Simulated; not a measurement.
A series of calculations on C$_{3}$H$_{3}$FO

## 1. Relaxation

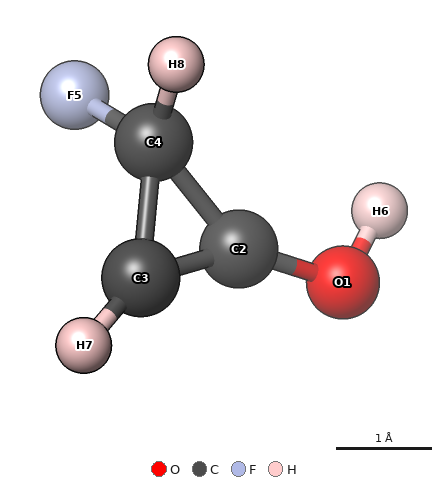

Starting structure of C3H3FO. Style: ball-and-stick. Shown at a tilt.

The run was meant to prepare an end point of a later path (torsion) calculation, from a guessed geometry; whether the relaxed structure still is that end point isn't judged here.

Theory: RKS PBE-D4/cc-pVDZ.

The input:
```yaml
crystal:
  periodic: [false, false, false]
  atoms:
    - { symbol: O, position_ang: [-0.72486, 1.6212, 0.58194] }
    - { symbol: C, position_ang: [-0.05096, 0.51495, 0.32472] }
    - { symbol: C, position_ang: [1.01463, -0.23206, 0.46861] }
    - { symbol: C, position_ang: [-0.06822, -0.77385, -0.39356] }
    - { symbol: F, position_ang: [0.09541, -0.75077, -1.77816] }
    - { symbol: H, position_ang: [-1.56663, 1.63197, 0.10711] }
    - { symbol: H, position_ang: [1.99454, -0.3849, 0.84195] }
    - { symbol: H, position_ang: [-0.6939, -1.62652, -0.1526] }
basis:
  gaussian: { orbitals: cc-pVDZ }
hamiltonian:
  xc: pbe
  dispersion: d4
relax:
  f_tol: 0.015
  max_steps: 40
```

Run as
```bash
dft run input.yaml --threads 1 --pin off --max-ram 2048MiB --backend cpu --events-out ev --progress --plain --runs-dir out
```

### Where does the relaxation end?

After 5 geometry steps the energy has fallen by 7.91 kJ/mol. The largest force component goes from 1.2 to 0.014 eV/Å. O1 moves most after the best rigid fit: 0.047 Å. By element the largest moves are O 0.047 Å, F 0.044 Å, H 0.037 Å, C 0.033 Å. Among the contacts that change: C3–H7 1.060 → 1.092 Å, C4–H8 1.085 → 1.109 Å, O1–C2 1.321 → 1.341 Å, C4–F5 1.394 → 1.411 Å. Bond angles that change, for instance: C2–O1–H6 111.0° → 107.1°, O1–C2–C3 150.7° → 146.8°, O1–C2–C4 145.1° → 148.6°. The run took 25 s on 1 thread of Intel(R) Xeon(R) Platinum 8259CL CPU @ 2.50GHz (Skylake/Cascade Lake), with other jobs on the host, peak memory 0.14 GiB.

The structure at the end:

```xyz
8

O    -0.7060    1.6637    0.5863
C    -0.0771    0.5128    0.3051
C     1.0116   -0.2227    0.4650
C    -0.0711   -0.7710   -0.4118
F     0.1050   -0.7778   -1.8118
H    -1.5790    1.6314    0.1424
H     2.0112   -0.3874    0.8738
H    -0.6946   -1.6491   -0.1490
```

## 2. Relaxation

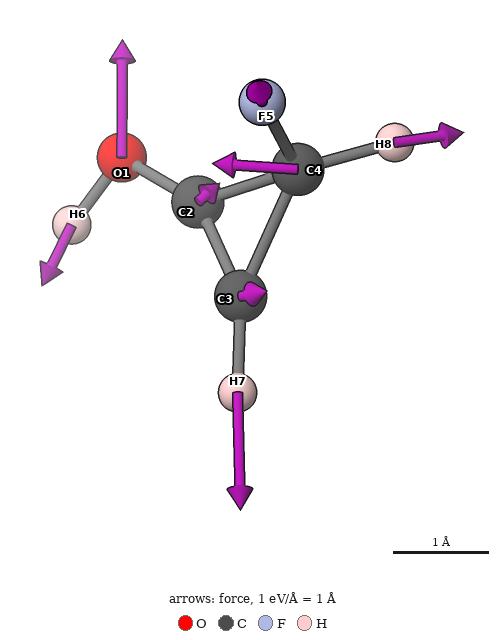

Starting geometry of C3H3FO with the computed forces as purple arrows. Style: ball-and-stick. Shown from a free direction.

The run was meant to prepare an end point of a later path (torsion) calculation, from a guessed geometry; whether the relaxed structure still is that end point isn't judged here.

Computed with RKS PBE-D4/cc-pVDZ. (no spin polarisation; force threshold 0.015 eV/Å; at most 40 steps)

Is this structure relaxed? If not, where do the atoms go?

Answer. It isn't relaxed: the largest force vector, on H atoms, is 1.30 eV/Å. The final displacements follow the starting forces only in part (cosine between the two patterns 0.58). After 4 geometry steps the energy has fallen by 7.70 kJ/mol. The largest force component goes from 0.96 to 0.011 eV/Å. H7 moves most after the best rigid fit: 0.060 Å. Largest moves by element: H 0.060 Å, O 0.057 Å, F 0.034 Å, C 0.026 Å. Among the contacts that change: C3–H7 1.060 → 1.093 Å, C4–H8 1.085 → 1.108 Å, O1–C2 1.321 → 1.339 Å, C2–C3 1.309 → 1.327 Å. Among the angles between lasting bonds that change: C2–O1–H6 111.0° → 107.4°, O1–C2–C4 145.1° → 142.7°. Cost: 18 s on 1 thread of Intel(R) Xeon(R) Platinum 8259CL CPU @ 2.50GHz (Skylake/Cascade Lake) (shared host), peak memory 0.14 GiB.

## 3. Path

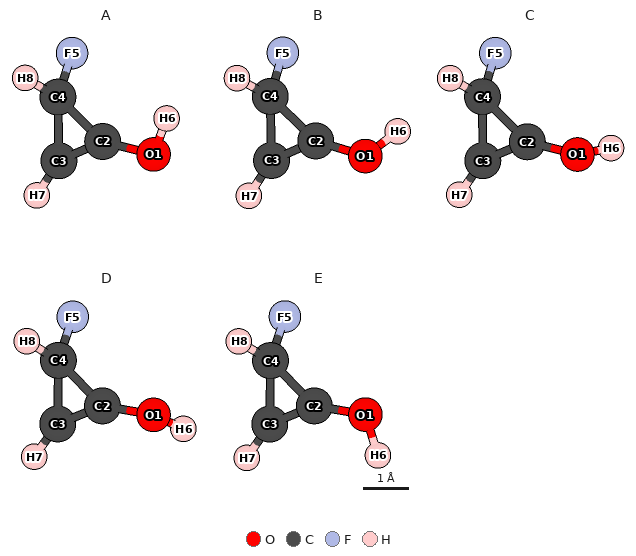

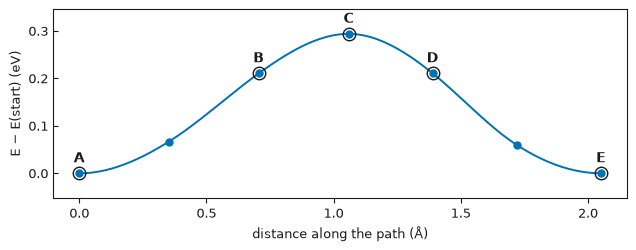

A nudged-elastic-band calculation for C$_{3}$H$_{3}$FO. Images are numbered from 0 (start) to 6 (end). Frames A to E are images 0, 2, 3, 4, 6. The picture is a ball-and-stick view, seen at a tilt.

These are results of RKS PBE-D4/cc-pVDZ, not measurements.

Input file:
```yaml
crystal:
  periodic: [false, false, false]
  atoms:
    - { symbol: O, position_ang: [-0.70605, 1.663712, 0.586351] }
    - { symbol: C, position_ang: [-0.077097, 0.512831, 0.305159] }
    - { symbol: C, position_ang: [1.011639, -0.222753, 0.464965] }
    - { symbol: C, position_ang: [-0.071095, -0.770941, -0.41188] }
    - { symbol: F, position_ang: [0.104993, -0.777671, -1.811819] }
    - { symbol: H, position_ang: [-1.578976, 1.63142, 0.1425] }
    - { symbol: H, position_ang: [2.011233, -0.387489, 0.873781] }
    - { symbol: H, position_ang: [-0.694636, -1.649089, -0.149047] }
basis:
  gaussian: { orbitals: cc-pVDZ }
hamiltonian:
  xc: pbe
  dispersion: d4
neb:
  order_check: false
  images: 5
  f_tol: 0.03
  max_iterations: 56
  initial_path: idpp
  final_atoms:
    - { symbol: O, position_ang: [-1.20185298, 1.40088815, 0.2437061] }
    - { symbol: C, position_ang: [-0.30482296, 0.41077532, 0.15442949] }
    - { symbol: C, position_ang: [0.86938105, -0.1405515, 0.43369361] }
    - { symbol: C, position_ang: [-0.06268738, -0.88857779, -0.47400793] }
    - { symbol: F, position_ang: [0.21506592, -0.94360468, -1.851808] }
    - { symbol: H, position_ang: [-0.79372912, 2.11930062, 0.77448429] }
    - { symbol: H, position_ang: [1.85305749, -0.12905721, 0.91023938] }
    - { symbol: H, position_ang: [-0.57440103, -1.82915292, -0.19072695] }
```

Run as
```bash
dft run input.yaml --threads 1 --pin off --max-ram 2048MiB --backend cpu --events-out ev --progress --plain --runs-dir out
```

Question: Read off the barrier and say what moves.

Answer: The barrier is about 0.294 eV in both directions, with image 3 at the top; the ends have the same energy. The motion is a rotation about the O1–C2 bond by about 180°. No bond forms or breaks between the ends. Bond angles that change up to the highest image, for instance: O1–C2–C4 148.6° → 146.2°. The band converged in 7 iterations. The largest component of the band force went from 1.5 to 0.014 eV/Å. The climbing image converged on the top of the path. Its vibrational analysis gives one imaginary mode (486i cm⁻¹), as a transition state must have.
